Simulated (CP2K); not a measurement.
# CH5BFN (SMILES CB(N)F): GFN1-xTB

Aim: the vertical ionisation energy of CH5BFN at GFN1-xTB, from 2 runs. 

The calculation is run with CP2K 2026.2.

4 further runs of the same task are left out: 3 that didn't finish, 1 set aside as unsound or not needed. Runs told in other sessions of the task aren't counted.

## Step 1: The molecule

CH5BFN has 9 atoms, charge 0, and is taken as a singlet. SMILES: `CB(N)F`. Geometry: relaxed at PBE0-D4/def2-TZVP.

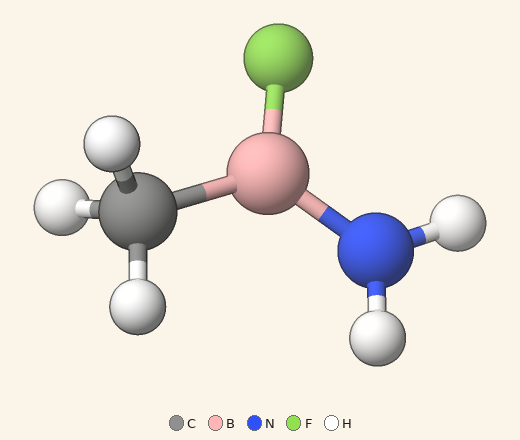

The structure, seen from a chosen angle (carbon grey, boron pink, nitrogen blue, fluorine green, hydrogen white).

## Step 2: A single-point energy at GFN1-xTB

Input file molecule.xyz:

```xyz
9

C     -0.428400     0.964700    -0.539000
B      0.098200    -0.482300    -0.251400
N      0.546200    -0.928100     0.993800
F      0.128500    -1.370900    -1.263800
H      0.176600     1.438400    -1.318100
H     -0.424000     1.616300     0.336600
H     -1.450400     0.924300    -0.928000
H      0.878700    -1.865200     1.143700
H      0.563100    -0.343500     1.809000
```

Input file mol.inp:

```
&GLOBAL
    PROJECT mol
    RUN_TYPE ENERGY
    PRINT_LEVEL MEDIUM
&END GLOBAL

&FORCE_EVAL
    METHOD Quickstep
    &DFT
        &QS
            METHOD XTB
            EPS_DEFAULT 1.0E-10
            &XTB
                GFN_TYPE 1
                CHECK_ATOMIC_CHARGES F
            &END XTB
        &END QS
        &POISSON
            PERIODIC NONE
            POISSON_SOLVER ANALYTIC
        &END POISSON
        &SCF
            SCF_GUESS ATOMIC
            EPS_SCF 1.0E-06
            MAX_SCF 50
            &OT
                MINIMIZER CG
                PRECONDITIONER FULL_ALL
            &END OT
            &OUTER_SCF
                EPS_SCF 1.0E-06
                MAX_SCF 8
            &END OUTER_SCF
        &END SCF
        &PRINT
            &MOMENTS
                PERIODIC F
                REFERENCE COM
                MAX_MOMENT 1
            &END MOMENTS
            &MO_CUBES
                NLUMO 5
                NHOMO -1
                WRITE_CUBE F
            &END MO_CUBES
            &HIRSHFELD OFF
            &END HIRSHFELD
        &END PRINT
    &END DFT
    &SUBSYS
        &CELL
            ABC 14.3 15.5 15.1
            PERIODIC NONE
        &END CELL
        &TOPOLOGY
            COORD_FILE_NAME molecule.xyz
            COORD_FILE_FORMAT XYZ
            &CENTER_COORDINATES
            &END CENTER_COORDINATES
        &END TOPOLOGY
    &END SUBSYS
&END FORCE_EVAL
```

On the command line:

```
$ OMP_NUM_THREADS=1 cp2k.psmp -i mol.inp > mol.out 2>&1
```

The program printed:

```text
CP2K| version string:                                       CP2K version 2026.2
[...]
 GLOBAL| Method name                                                        CP2K
[...]
 GLOBAL| Run type                                                         ENERGY
[...]
                             - Atoms:                                          9
[...]
                             - Spherical basis functions:                     26
[...]
 Number of electrons:                                                         24
[...]
     1 OT CG       0.15E+00    0.0     0.07569943       -14.5936638148 -1.46E+01
[...]
    12 OT CG       0.11E+00    0.0     0.00000042       -14.6634830481 -3.36E-11
  *** SCF run converged in    12 steps ***
[...]
 TB_DIPOLE| Moment [Debye]          0.30855103       0.76739577       2.22743837
 TB_DIPOLE| Derivative [a.u.]       0.00000000       0.00000000       0.00000000
[...]
 ENERGY| Total FORCE_EVAL ( QS ) energy [hartree]            -14.663483048145276
[...]
```

It took 1.4 s on 1 thread of Intel Xeon Platinum 8259CL at 2.50GHz (Skylake/Cascade Lake), shared host; peak memory 0.2 GiB.

## Step 3: The doublet cation

molecule.xyz is that of step 2.

Input file molecule.inp:

```
&GLOBAL
    PROJECT molecule
    RUN_TYPE ENERGY
    PRINT_LEVEL MEDIUM
&END GLOBAL

&FORCE_EVAL
    METHOD QUICKSTEP
    &DFT
        CHARGE 1
        MULTIPLICITY 2
        LSD T
        &QS
            METHOD XTB
            EPS_DEFAULT 1.0E-10
            &XTB
                GFN_TYPE 1
                CHECK_ATOMIC_CHARGES F
            &END XTB
        &END QS
        &POISSON
            PERIODIC NONE
            POISSON_SOLVER ANALYTIC
        &END POISSON
        &SCF
            SCF_GUESS ATOMIC
            EPS_SCF 1.0E-06
            MAX_SCF 50
            &OT ON
                MINIMIZER CG
                PRECONDITIONER FULL_ALL
            &END OT
            &OUTER_SCF
                EPS_SCF 1.0E-06
                MAX_SCF 8
            &END OUTER_SCF
        &END SCF
        &PRINT
            &MOMENTS
                PERIODIC F
                REFERENCE COM
                MAX_MOMENT 1
            &END MOMENTS
            &MO_CUBES
                NLUMO 5
                NHOMO -1
                WRITE_CUBE F
            &END MO_CUBES
            &HIRSHFELD OFF
            &END HIRSHFELD
        &END PRINT
    &END DFT
    &SUBSYS
        &CELL
            ABC [angstrom] 14.3 15.5 15.1
            PERIODIC NONE
        &END CELL
        &TOPOLOGY
            COORD_FILE_NAME molecule.xyz
            COORD_FILE_FORMAT XYZ
            &CENTER_COORDINATES
            &END CENTER_COORDINATES
        &END TOPOLOGY
    &END SUBSYS
&END FORCE_EVAL
```

On the command line:

```
$ OMP_NUM_THREADS=1 cp2k.psmp molecule.inp > molecule.out
```

The program printed:

```text
CP2K| version string:                                       CP2K version 2026.2
[...]
 GLOBAL| Method name                                                        CP2K
[...]
 GLOBAL| Run type                                                         ENERGY
[...]
                             - Atoms:                                          9
[...]
                             - Spherical basis functions:                     26
[...]
 Number of electrons:                                                         12
[...]
     1 OT CG       0.15E+00    0.0     0.07025231       -13.9288637062 -1.39E+01
[...]
    45 OT CG       0.28E+00    0.0     0.00000068       -14.0790901811 -1.27E-10
  *** SCF run converged in    45 steps ***
[...]
 TB_DIPOLE| Moment [Debye]          0.35941456       2.20013450       3.66738040
 TB_DIPOLE| Derivative [a.u.]       0.00000000       0.00000000       0.00000000
[...]
 ENERGY| Total FORCE_EVAL ( QS ) energy [hartree]            -14.079090181091976
[...]
```

Run time: 2.8 s. Hardware: 1 thread of Intel Xeon Platinum 8259CL at 2.50GHz (Skylake/Cascade Lake), shared host; peak memory 0.2 GiB.

## Step 4: Results

At GFN1-xTB:

```
                                                 quantity         value
                             singlet CH5BFN: total energy  -14.66348 Eh
singlet CH5BFN: dipole moment (from atomic charges alone)        2.38 D
                              singlet CH5BFN: HOMO energy     -11.91 eV
                        singlet CH5BFN: dispersion energy  -5.09 kJ/mol
                             doublet cation: total energy  -14.07909 Eh
       doublet cation: HOMO energy (highest over α and β)     -19.56 eV
                        doublet cation: dispersion energy  -5.09 kJ/mol
       vertical ionisation energy (to the doublet cation)     15.902 eV
```

Removing an electron at fixed nuclei costs 15.90 eV (367 kcal/mol). No empirical shift is applied, and without it xTB methods put this difference several eV too high. The dipole (singlet CH5BFN) comes from point charges on the atoms alone, without atomic dipoles, so it is partial.
